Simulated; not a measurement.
System: Bi₂Te₂Se, space group R-3m (No. 166) (cell built by us, not taken from a database).

Input file:
```
crystal:
  lattice:
    - [2.1516523341, 1.2422570543, 10.2732351864]
    - [-2.1516523341, 1.2422570543, 10.2732351864]
    - [0.0, -2.4845141086, 10.2732351864]
  atoms:
    - { symbol: Bi, position: [0.3932438569, 0.3932438569, 0.3932438569] }
    - { symbol: Bi, position: [0.6067561431, 0.6067561431, 0.6067561431] }
    - { symbol: Te, position: [0.2164425192, 0.2164425192, 0.2164425192] }
    - { symbol: Te, position: [0.7835574808, 0.7835574808, 0.7835574808] }
    - { symbol: Se, position: [0.0, 0.0, 0.0] }
kpoints:
  mp_grid: { grid: [6, 6, 6] }
hamiltonian:
  xc: pbe
scf:
  occupations: { method: fixed }
dielectric: {}
```

Command:
```bash
dft run input.yaml --threads 4 --pin off --max-ram 7372MiB --backend cpu --events-out ev --progress --plain --runs-dir out
```

Computed with an electronic-structure code: Born effective charges by linear response at the zone centre, in units of the proton charge, Cartesian axes of the given cell; DFT, PBE, plane waves, PAW. Level: PBE, no spin polarisation.

periodic directions 3; potentials PAW; wave cutoff 420 eV; k mesh 6×6×6.

What does the calculation give for the mean Born effective charge of each atom? The cases: Bi 1; Bi 2; Te 1; Te 2; Se.

Bi 1 and Bi 2 share the largest size, 5.21 e, and the charges add up to 0.00 e. Bi 1 and Bi 2 are equally anisotropic; for Bi 1: its diagonal components run from 2.65 to 6.49 e.

| atom | mean Born effective charge (e) | Born charge xx (e) | Born charge zz (e) |
| --- | --- | --- | --- |
| Bi 1 | 5.2 | 6.486 | 2.648 |
| Bi 2 | 5.2 | 6.486 | 2.648 |
| Te 1 | −2.6 | −3.548 | −0.769 |
| Te 2 | −2.6 | −3.548 | −0.769 |
| Se | −5.2 | −5.876 | −3.759 |

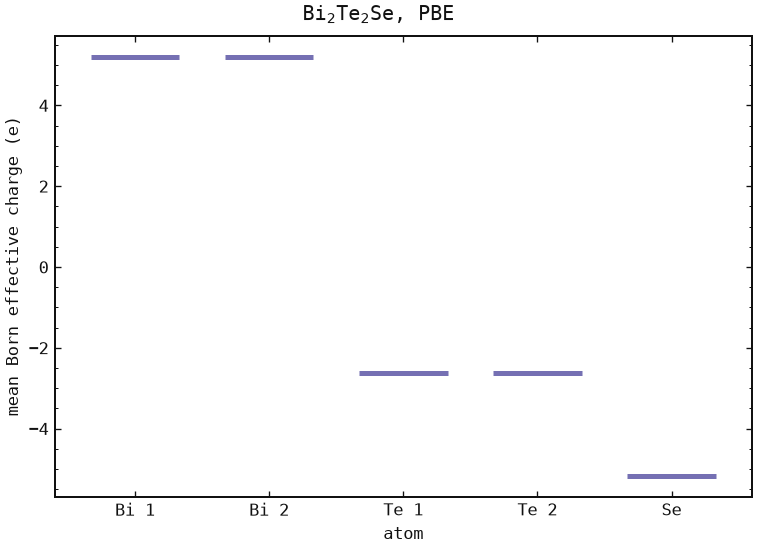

The run behind this (5 atoms in its input) took 3.5 min (wall time) on 4 threads of Arm Neoverse V2, with a peak memory of 2.9 GiB. The host was shared with other jobs. The program was a development build.
